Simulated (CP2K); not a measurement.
# C3H8Si (SMILES CC(C)[SiH]): BLYP-D3(BJ)/DZVP-MOLOPT-SR-GTH (core potential)

Aim: the energy change on altering one bond length of C3H8Si at BLYP-D3(BJ)/DZVP-MOLOPT-SR-GTH (core potential), from 2 runs. 

The results are computed with CP2K 2026.2.

1 further run of the same task is left out (set aside as unsound or not needed).

### Step 1. The structure to begin with

C3H8Si: 12 atoms, total charge 0, spin state singlet. As SMILES, `CC(C)[SiH]`. The coordinates come from a PBE0-D4/def2-TZVP relaxation. This is one conformer, not always the lowest.

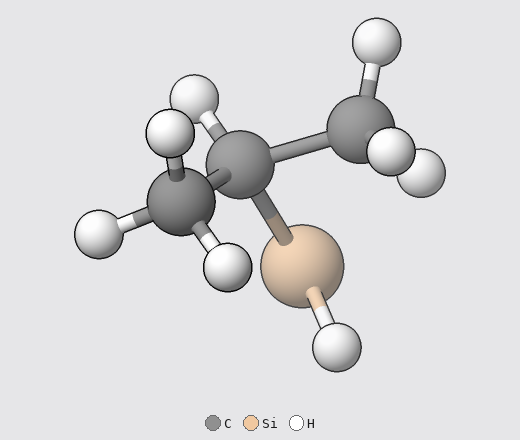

Viewed from a chosen angle; carbon grey, silicon light orange, hydrogen white.

### Step 2. A single-point energy at BLYP-D3(BJ)/DZVP-MOLOPT-SR-GTH (core potential)

qs.inp reads:

```
&GLOBAL
    PROJECT qs
    RUN_TYPE ENERGY
    PRINT_LEVEL MEDIUM
&END GLOBAL
&FORCE_EVAL
    METHOD QS
    &DFT
        BASIS_SET_FILE_NAME BASIS_MOLOPT
        POTENTIAL_FILE_NAME GTH_POTENTIALS
        CHARGE 0
        MULTIPLICITY 1
        &QS
            METHOD GPW
            EPS_DEFAULT 1.0E-10
        &END QS
        &MGRID
            CUTOFF 400
            REL_CUTOFF 50
            NGRIDS 4
        &END MGRID
        &POISSON
            PERIODIC NONE
            POISSON_SOLVER MULTIPOLE
        &END POISSON
        &SCF
            SCF_GUESS ATOMIC
            EPS_SCF 1.0E-06
            MAX_SCF 150
            ADDED_MOS 10
            &DIAGONALIZATION
                ALGORITHM STANDARD
            &END DIAGONALIZATION
            &MIXING
                METHOD PULAY_MIXING
                ALPHA 0.4
                NBUFFER 4
            &END MIXING
        &END SCF
        &XC
            &XC_FUNCTIONAL BLYP
            &END XC_FUNCTIONAL
            &VDW_POTENTIAL
                POTENTIAL_TYPE PAIR_POTENTIAL
                &PAIR_POTENTIAL
                    TYPE DFTD3(BJ)
                    PARAMETER_FILE_NAME dftd3.dat
                    REFERENCE_FUNCTIONAL BLYP
                    R_CUTOFF 15
                &END PAIR_POTENTIAL
            &END VDW_POTENTIAL
        &END XC
        &PRINT
            &MOMENTS
                PERIODIC F
                REFERENCE COM
                MAX_MOMENT 1
            &END MOMENTS
            &MO ON
                ENERGIES T
                OCCUPATION_NUMBERS T
                NDIGITS 6
                &EACH
                    QS_SCF 0
                &END EACH
                ADD_LAST NUMERIC
            &END MO
            &HIRSHFELD OFF
            &END HIRSHFELD
        &END PRINT
    &END DFT
    &SUBSYS
        &CELL
            ABC [angstrom] 10.7 10 10.7
            PERIODIC NONE
        &END CELL
        &COORD
            C     -0.253100     0.907000    -1.062800
            C      0.097600    -0.436300    -0.460200
            C      0.789900    -0.357500     0.904100
            Si    -1.169000    -1.505700     0.467600
            H     -0.840100     0.787500    -1.976500
            H     -0.850600     1.498900    -0.364400
            H      0.640200     1.486400    -1.322400
            H      0.694200    -1.034400    -1.150400
            H      0.750400     0.645900     1.325000
            H      0.284700    -1.010900     1.698600
            H      1.807500    -0.747500     0.908500
            H     -1.874800    -0.288600     1.067000
        &END COORD
        &TOPOLOGY
            &CENTER_COORDINATES
            &END CENTER_COORDINATES
        &END TOPOLOGY
        &KIND C
            BASIS_SET DZVP-MOLOPT-SR-GTH-q4
            POTENTIAL GTH-BLYP-q4
        &END KIND
        &KIND Si
            BASIS_SET DZVP-MOLOPT-SR-GTH-q4
            POTENTIAL GTH-BLYP-q4
        &END KIND
        &KIND H
            BASIS_SET DZVP-MOLOPT-SR-GTH-q1
            POTENTIAL GTH-BLYP-q1
        &END KIND
    &END SUBSYS
&END FORCE_EVAL
```

Run with:

```bash
$ OMP_NUM_THREADS=1 cp2k.psmp -i qs.inp -o qs.out
```

Log:

```text
CP2K| version string:                                       CP2K version 2026.2
[...]
 GLOBAL| Method name                                                        CP2K
[...]
 GLOBAL| Run type                                                         ENERGY
[...]
 DFT| Spin restricted Kohn-Sham (RKS) calculation                            RKS
 DFT| Multiplicity                                                             1
[...]
 DFT| Charge                                                                   0
[...]
 FUNCTIONAL| BECKE88:
 FUNCTIONAL| LYP:
[...]
 QS| Method:                                                                 GPW
[...]
 QS| Density cutoff [a.u.]:                                                200.0
[...]
 QS| Relative density cutoff [a.u.]:                                        25.0
[...]
                             - Atoms:                                         12
[...]
                             - Spherical basis functions:                     92
[...]
 Number of electrons:                                                         24
[...]
     1 NoMix/Diag. 0.40E+00    3.4     0.90699995       -24.4032634233 -2.44E+01
[...]
    24 Pulay/Diag. 0.40E+00    4.8     0.00000071       -25.5737155998 -6.61E-06
  *** SCF run converged in    24 steps ***
[...]
  Overlap energy of the core charge distribution:               0.00000183322855
  Self energy of the core charge distribution:                -61.59475127230821
  Core Hamiltonian energy:                                     18.90614027454054
  Hartree energy:                                              26.31998118619668
  Exchange-correlation energy:                                 -9.18393579629294
  Dispersion energy:                                           -0.02115182519460
  Total energy:                                               -25.57371559982998
[...]
                     Mulliken Population Analysis
 #  Atom  Element  Kind  Atomic population                           Net charge
       1     C        1          4.246150                             -0.246150
       2     C        1          4.105465                             -0.105465
       3     C        1          4.173727                             -0.173727
       4     Si       2          3.962314                              0.037686
       5     H        3          0.931033                              0.068967
       6     H        3          0.931924                              0.068076
       7     H        3          0.932270                              0.067730
       8     H        3          0.930430                              0.069570
       9     H        3          0.920149                              0.079851
      10     H        3          0.975145                              0.024855
      11     H        3          0.921598                              0.078402
      12     H        3          0.969794                              0.030206
[...]
  Dipole moment [Debye]
    X=  0.1249407E+01 Y=  0.9112026E+00 Z= -0.1434651E+00  Total=      1.5530262
 ENERGY| Total FORCE_EVAL ( QS ) energy [hartree]            -25.573715599829978
[...]
```

It took 100 s on 1 thread of Intel Xeon Platinum 8259CL at 2.50GHz (Skylake/Cascade Lake), shared host; peak memory 1.3 GiB.

### Step 3. The distorted shape, same level

job.inp reads:

```
&GLOBAL
  PROJECT job
  RUN_TYPE ENERGY
  PRINT_LEVEL MEDIUM
&END GLOBAL

&FORCE_EVAL
  METHOD Quickstep
  &DFT
    BASIS_SET_FILE_NAME BASIS_MOLOPT
    POTENTIAL_FILE_NAME GTH_POTENTIALS
    CHARGE 0
    MULTIPLICITY 1
    &QS
      METHOD GPW
      EPS_DEFAULT 1.0E-10
    &END QS
    &MGRID
      CUTOFF 400
      REL_CUTOFF 50
      NGRIDS 4
    &END MGRID
    &POISSON
      PERIODIC NONE
      POISSON_SOLVER MULTIPOLE
    &END POISSON
    &SCF
      SCF_GUESS ATOMIC
      EPS_SCF 1.0E-06
      MAX_SCF 40
      &OT ON
        MINIMIZER CG
        PRECONDITIONER FULL_ALL
      &END OT
      &OUTER_SCF
        EPS_SCF 1.0E-06
        MAX_SCF 10
      &END OUTER_SCF
    &END SCF
    &XC
      &XC_FUNCTIONAL BLYP
      &END XC_FUNCTIONAL
      &VDW_POTENTIAL
        POTENTIAL_TYPE PAIR_POTENTIAL
        &PAIR_POTENTIAL
          TYPE DFTD3(BJ)
          PARAMETER_FILE_NAME dftd3.dat
          REFERENCE_FUNCTIONAL BLYP
          R_CUTOFF 15
        &END PAIR_POTENTIAL
      &END VDW_POTENTIAL
    &END XC
    &PRINT
      &MOMENTS
        PERIODIC F
        REFERENCE COM
        MAX_MOMENT 1
      &END MOMENTS
      &MO_CUBES
        NLUMO 3
        NHOMO -1
        WRITE_CUBE F
      &END MO_CUBES
      &HIRSHFELD OFF
      &END HIRSHFELD
    &END PRINT
  &END DFT
  &SUBSYS
    &CELL
      ABC [angstrom] 10.9 10 10.7
      PERIODIC NONE
    &END CELL
    &COORD
      UNIT bohr
      C     -0.0781534     1.0239764    -2.3482171
      C      0.5845735    -1.5144927    -1.2094682
      C      1.8928309    -1.3655822     1.3686852
      Si    -1.8089536    -3.5353658     0.5438197
      H     -1.1874226     0.7981542    -4.0748599
      H     -1.2072648     2.1425053    -1.0284324
      H      1.6099389     2.1188838    -2.8387900
      H      1.7119842    -2.6447379    -2.5137572
      H      1.8181868     0.5305690     2.1640709
      H      0.9381413    -2.6003293     2.8700726
      H      3.8158162    -2.1025754     1.3770000
      H     -3.5428585    -0.5453750     2.0163378
    &END COORD
    &TOPOLOGY
      &CENTER_COORDINATES
      &END CENTER_COORDINATES
    &END TOPOLOGY
    &KIND C
      BASIS_SET DZVP-MOLOPT-SR-GTH-q4
      POTENTIAL GTH-BLYP-q4
    &END KIND
    &KIND Si
      BASIS_SET DZVP-MOLOPT-SR-GTH-q4
      POTENTIAL GTH-BLYP-q4
    &END KIND
    &KIND H
      BASIS_SET DZVP-MOLOPT-SR-GTH-q1
      POTENTIAL GTH-BLYP-q1
    &END KIND
  &END SUBSYS
&END FORCE_EVAL
```

Run with:

```bash
$ OMP_NUM_THREADS=1 cp2k.psmp job.inp > job.out
```

Log:

```text
CP2K| version string:                                       CP2K version 2026.2
[...]
 GLOBAL| Method name                                                        CP2K
[...]
 GLOBAL| Run type                                                         ENERGY
[...]
 DFT| Spin restricted Kohn-Sham (RKS) calculation                            RKS
 DFT| Multiplicity                                                             1
[...]
 DFT| Charge                                                                   0
[...]
 FUNCTIONAL| BECKE88:
 FUNCTIONAL| LYP:
[...]
 QS| Method:                                                                 GPW
[...]
 QS| Density cutoff [a.u.]:                                                200.0
[...]
 QS| Relative density cutoff [a.u.]:                                        25.0
[...]
                             - Atoms:                                         12
[...]
                             - Spherical basis functions:                     92
[...]
 Number of electrons:                                                         24
[...]
     1 OT CG       0.15E+00    3.1     0.17746010       -22.7735493795 -2.28E+01
[...]
    28 OT CG       0.96E-01    2.5     0.00000092       -25.5393782965 -1.28E-10
  *** SCF run converged in    28 steps ***
[...]
  Overlap energy of the core charge distribution:               0.00000183012813
  Self energy of the core charge distribution:                -61.59475127230821
  Core Hamiltonian energy:                                     18.79541281709022
  Hartree energy:                                              26.40594522600763
  Exchange-correlation energy:                                 -9.12376121894403
  Dispersion energy:                                           -0.02222567851859
  Total energy:                                               -25.53937829654485
[...]
                     Mulliken Population Analysis
 #  Atom  Element  Kind  Atomic population                           Net charge
       1     C        1          4.243110                             -0.243110
       2     C        1          4.104027                             -0.104027
       3     C        1          4.170835                             -0.170835
       4     Si       2          4.006691                             -0.006691
       5     H        3          0.930898                              0.069102
       6     H        3          0.939416                              0.060584
       7     H        3          0.932385                              0.067615
       8     H        3          0.927020                              0.072980
       9     H        3          0.920986                              0.079014
      10     H        3          0.976423                              0.023577
      11     H        3          0.921488                              0.078512
      12     H        3          0.926721                              0.073279
[...]
  Dipole moment [Debye]
    X=  0.1562085E+01 Y=  0.6016113E+00 Z= -0.3634768E+00  Total=      1.7129397
[...]
 HOMO - LUMO gap [eV] :    2.954341
 ENERGY| Total FORCE_EVAL ( QS ) energy [hartree]            -25.539378296544847
[...]
```

It took 2.1 min on 1 thread of Intel Xeon Platinum 8259CL at 2.50GHz (Skylake/Cascade Lake), shared host; peak memory 0.99 GiB.

### Step 4. Summary of results

Level: BLYP-D3(BJ)/DZVP-MOLOPT-SR-GTH (core potential).

| quantity | value |
| --- | --- |
| first shape: total energy | -25.57372 Eh |
| first shape: dipole moment | 1.55 D |
| first shape: HOMO energy | -4.72 eV |
| first shape: LUMO energy | -1.76 eV |
| first shape: HOMO–LUMO gap | 2.96 eV |
| first shape: dispersion energy | -55.53 kJ/mol |
| distorted shape: total energy | -25.53938 Eh |
| distorted shape: dipole moment | 1.71 D |
| distorted shape: HOMO energy | -4.80 eV |
| distorted shape: LUMO energy | -1.84 eV |
| distorted shape: HOMO–LUMO gap | 2.95 eV |
| distorted shape: dispersion energy | -58.35 kJ/mol |
| energy change with the Si4–H12 bond stretched from 1.529 to 1.988 Å | 0.934 eV |

In words: With the Si4–H12 bond stretched from 1.529 to 1.988 Å the energy rises by 0.93 eV (21.5 kcal/mol). The first shape isn't relaxed at this level, so the change isn't measured from a minimum.
